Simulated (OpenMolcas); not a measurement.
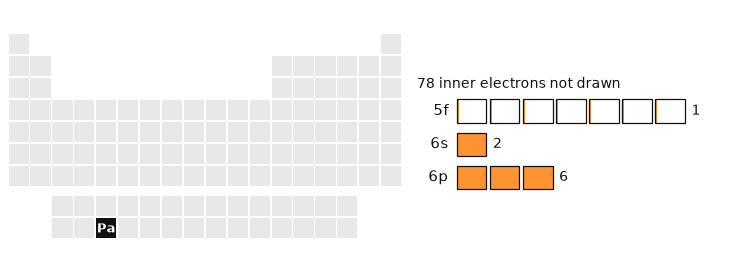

Fig. 1: Left, the place of protactinium in the periodic table; right, the outer shells of the leading configuration of the lowest level: a box for each of the 2l + 1 orbitals, shaded by the share of the shell that is filled, with the electron count at the right.

# Pa⁴⁺: multiconfigurational calculation

- system: Pa⁴⁺, among 8 point charges of −1.5 e at 2.47 Å, cube (Oh), whose field is part of the energies.
- method: state-averaged CASSCF, active space 1 electron in the shell 5f, basis ANO-RCC-VDZP, DKH2 scalar Hamiltonian, spin-orbit coupling by RASSI with atomic mean-field integrals (OpenMolcas)

**The program's output (extracts)**
```
--- SEWARD ---
Basis set label: PA.ANO-RCC...8S7P5D3F1G.

      Electronic valence basis set:
      ------------------
      Associated Effective Charge  91.000000 au
      Associated Actual Charge     91.000000 au
      Nuclear Model: Point charge

      Shell  nPrim  nBasis  Cartesian Spherical Contaminant
         s      27       8        X
         p      24       7        X
         d      18       5                 X
         f      14       3                 X
         g       6       1                 X
                  Relativistic Douglas-Kroll-Hess integrals:
                    - DKH order of Hamiltonian: 2
                    - DKH order of Properties : 0
                  Atomic mean-field integrals
--- RASSCF ---
Wave function specifications:
      -----------------------------

      Number of closed shell electrons          86
      Number of electrons in active shells       1
      Max number of holes in RAS1 space          0
      Max nr of electrons in RAS3 space          0
      Number of inactive orbitals               43
      Number of active orbitals                  7
      Number of secondary orbitals              34
      Spin quantum number                      0.5
      State symmetry                             2
Orbital specifications:
      -----------------------

      Symmetry species                           1   2
                                                ag  au
      Frozen orbitals                            0   0
      Inactive orbitals                         21  22
      Active orbitals                            0   7
      RAS1 orbitals                              0   0
      RAS2 orbitals                              0   7
      RAS3 orbitals                              0   0
      Secondary orbitals                        21  13
      Deleted orbitals                           0   0
      Number of basis functions                 42  42
      Number of CSFs                             7
      Number of root(s) required                 7
      Iter CI   SX   CI       RASSCF       Energy    max ROT     max BLB   max BLB  Level Ln srch  Step   QN
          iter iter root      energy       change     param      element    value   shift minimum  type update
 Nr of preliminary CI iterations:   1
      Total energies have been shifted. Add               -27000.00 au
        1   1    7    0  -185.62032229    0.00E+00   1.61E-01*  21  31 2  2.04E-01*  0.24   0.00    SX    NO
        2   1    7    0  -185.70774283   -8.74E-02* -1.86E-02   20  33 1  5.64E-02*  0.37   0.00    SX    NO
        3   1    7    0  -185.71153888   -3.80E-03* -3.55E-03   22  32 2  1.31E-02*  0.36   0.00    SX    NO
        4   1    7    0  -185.71178766   -2.49E-04* -1.32E-03   22  32 2  2.97E-03*  0.36   0.00    SX    NO
        5   1    6    0  -185.71181020   -2.25E-05*  5.29E-04   22  32 2  1.22E-03*  0.36   1.29    QN   YES
        6   1    5    0  -185.71181353   -3.34E-06*  1.08E-04   22  26 2 -2.65E-04*  0.36   1.06    QN   YES
        7   1    5    0  -185.71181367   -1.36E-07*  7.66E-05   22  26 2 -1.10E-04*  0.36   1.71    LS   YES
        8   1    4    0  -185.71181370   -2.84E-08*  2.75E-05   22  32 2 -7.47E-05   0.36   1.00    QN   YES
        9   1    4    0  -185.71181371   -7.53E-09  -4.06E-06   22  32 2 -9.01E-06   0.36   1.15    QN   YES
      Convergence after  9 iterations
       10   1    4    0  -185.71181371   -2.51E-10  -4.06E-06   22  39 2 -1.89E-06   0.36   1.15    QN   YES
      Natural orbitals and occupation numbers for root  1
      sym 2:  -0.000000   0.000000   0.000000   1.000000  -0.000000  -0.000000  -0.000000
      Natural orbitals and occupation numbers for root  2
      sym 2:   0.000000   0.000000   0.000000  -0.000000   0.000000   1.000000   0.000000
      Natural orbitals and occupation numbers for root  3
      sym 2:   1.000000   0.000000   0.000000   0.000000   0.000000  -0.000000   0.000000
::    RASSCF root number  1 Total energy: -27185.71458811
::    RASSCF root number  2 Total energy: -27185.71458811
::    RASSCF root number  3 Total energy: -27185.71458811
::    RASSCF root number  4 Total energy: -27185.71188007
::    RASSCF root number  5 Total energy: -27185.71188007
::    RASSCF root number  6 Total energy: -27185.71188007
::    RASSCF root number  7 Total energy: -27185.70329140
--- RASSI ---
SPIN-FREE ENERGIES:
  (Shifted by EMIN (a.u.) =     -27185.7145881102)

 SF State       Relative EMIN(au)   Rel lowest level(eV)    D:o, cm**(-1)      L_eff

     1             0.0000000000        0.0000000000              0.0000         3.0
     2             0.0000000000        0.0000000000              0.0000         3.0
     3             0.0000000000        0.0000000000              0.0000         3.0
     4             0.0027080367        0.0736894319            594.3454         3.0
     5             0.0027080367        0.0736894319            594.3454         3.0
     6             0.0027080367        0.0736894319            594.3454         3.0
     7             0.0112967123        0.3073992007           2479.3418         3.0
     Dipole printing threshold changed to   1.00000000E+00
Eigenvalues of complex Hamiltonian:
   -----------------------------------
  (Shifted by EMIN (a.u.) =     -27185.7145881102)

 SO State       Relative EMIN(au)   Rel lowest level(eV)    D:o, cm**(-1)     J-value

     1            -0.0155738907        0.0000000005              0.0000         2.0
     2            -0.0155738907        0.0000000005              0.0000         2.0
     3            -0.0155738907        0.0000000000              0.0000         2.0
     4            -0.0155738907        0.0000000000              0.0000         2.0
     5            -0.0109807085        0.1249868555           1008.0870         2.0
     6            -0.0109807085        0.1249868555           1008.0870         2.0
     7             0.0122597500        0.7573919467           6108.7780         2.8
     8             0.0122597500        0.7573919467           6108.7780         2.8
     9             0.0142251906        0.8108743097           6540.1424         2.8
    10             0.0142251906        0.8108743097           6540.1424         2.8
    11             0.0142251906        0.8108743102           6540.1424         2.8
    12             0.0142251906        0.8108743102           6540.1424         2.8
    13             0.0208391810        0.9908501573           7991.7455         2.8
    14             0.0208391810        0.9908501573           7991.7455         2.8
Weights of the five most important spin-orbit-free states for each spin-orbit state.

 SO State  Total energy (au)           Spin-free states, spin, and weights
 -------------------------------------------------------------------------------------------------------
    1        -0.015574       2 0.5  0.3812    3 0.5  0.1840    6 0.5  0.1498    4 0.5  0.1373    1 0.5  0.1178
    2        -0.015574       2 0.5  0.3816    3 0.5  0.1848    6 0.5  0.1505    4 0.5  0.1368    1 0.5  0.1167
    3        -0.015574       1 0.5  0.3381    3 0.5  0.2714    5 0.5  0.1817    4 0.5  0.0742    2 0.5  0.0735
    4        -0.015574       1 0.5  0.3381    3 0.5  0.2706    5 0.5  0.1814    2 0.5  0.0744    4 0.5  0.0743
    5        -0.010981       7 0.5  0.2999    5 0.5  0.2334    4 0.5  0.2334    6 0.5  0.2334    3 0.5  0.0000
    6        -0.010981       7 0.5  0.2999    5 0.5  0.2334    4 0.5  0.2334    6 0.5  0.2334    3 0.5  0.0000
    7         0.012260       1 0.5  0.3333    3 0.5  0.3333    2 0.5  0.3333    5 0.5  0.0000    4 0.5  0.0000
    8         0.012260       1 0.5  0.3333    3 0.5  0.3333    2 0.5  0.3333    5 0.5  0.0000    6 0.5  0.0000
    9         0.014225       6 0.5  0.3264    4 0.5  0.2961    2 0.5  0.1787    3 0.5  0.0839    5 0.5  0.0606
   10         0.014225       6 0.5  0.3265    4 0.5  0.2960    2 0.5  0.1787    3 0.5  0.0839    5 0.5  0.0607
   11         0.014225       5 0.5  0.3947    4 0.5  0.1594    1 0.5  0.1570    6 0.5  0.1289    3 0.5  0.1274
   12         0.014225       5 0.5  0.3947    4 0.5  0.1593    1 0.5  0.1569    6 0.5  0.1290    3 0.5  0.1274
```

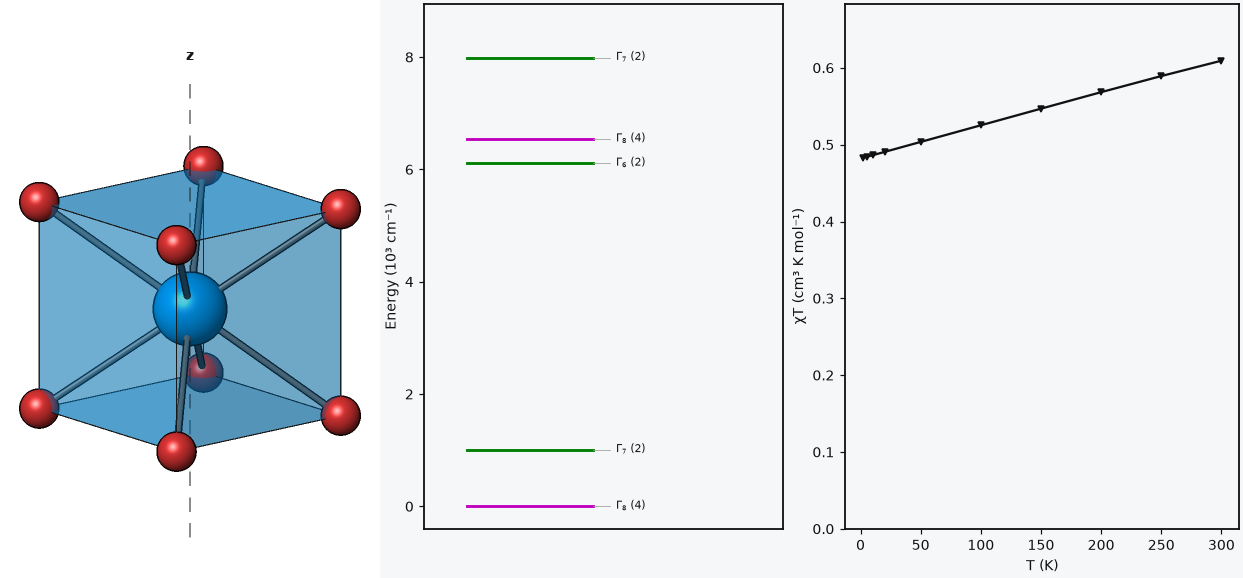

Fig. 2: Pa⁴⁺ (5f) among 8 point charges of −1.5 e at 2.47 Å, arranged as: cube (Oh), with its levels and susceptibility. Labels give the representation in O, Td, D4 or D3 as the site allows (double group for half-integer spin) where it could be assigned and, in brackets, the degeneracy; spin-free states, where drawn, share the zero of the spin-orbit levels. Powder susceptibility by Van Vleck's formula. The ground level is Γ₈, 4-fold degenerate, 100 % from states of spin multiplicity 2, effective J = 2.50, with |mJ| = 1/2 the largest share (50 %). The next level lies at 1,010 cm⁻¹ (Γ₇). The lowest J multiplet spreads over 1,010 cm⁻¹. χT is 0.483 cm³ K mol⁻¹ at 2 K and 0.609 at 300 K, an effective moment of 2.21 μB.

**The input**
```
&GATEWAY
Coord
1

Pa 0.0 0.0 0.0
Basis=ANO-RCC-VDZP
Group=XYZ
NoMove
AngMom=0.0 0.0 0.0
AMFI
XField
4 Angstrom 0
1.426055 1.426055 1.426055 -1.500000
1.426055 1.426055 -1.426055 -1.500000
1.426055 -1.426055 1.426055 -1.500000
1.426055 -1.426055 -1.426055 -1.500000
&SEWARD
&RASSCF
FileOrb=start.orb
Symmetry=2
Spin=2
nActEl=1 0 0
Inactive=21 22
Ras2=0 7
CIRoot=7 7 1
SDav=7
CIMx=300
Iter=120 100
PrWF=0.3
OrbListing=Nothing
MaxOrb=0
>>> COPY $Project.JobIph JOB001
&RASSI
NrOfJobIphs=1 7
1 2 3 4 5 6 7
IphNames
JOB001
EJob
SpinOrbit
DIPRint=1.0
SOCoupling=1000.0
Subsets=2
Property=9
'ANGMOM' 1 'ANGMOM' 2 'ANGMOM' 3 'MLTPL  1' 1 'MLTPL  1' 2 'MLTPL  1' 3
'AMFI' 1 'AMFI' 2 'AMFI' 3
SOProperty=3
'ANGMOM' 1 'ANGMOM' 2 'ANGMOM' 3
```

The file start.orb holds starting orbitals from an earlier step. A driver script formed the levels outside the program, from RASSI's spin-orbit matrix and the active-space energies, averaged over the components of each term or state.

Launched with:
```bash
OMP_NUM_THREADS=1 MOLCAS_MEM=2252 MOLCAS_PROJECT=a pymolcas a.inp > a.log  # once for each step of the input, in one work folder
```

**Key numbers**

```
                                 quantity                                                                 value
                                  outcome                                                             converged
      energy of the lowest spin-free term                                                  −27185.71459 hartree
    energy of the lowest spin-orbit level                                                  −27185.73016 hartree
largest spread among components of a term                                                              0.0 cm⁻¹
                                 hardware  1 thread of Arm Neoverse V1, 24 GiB of memory available, shared host
                                wall time                                                                 2.4 s
```

**Notes**

To bear in mind: point charges have no covalency.
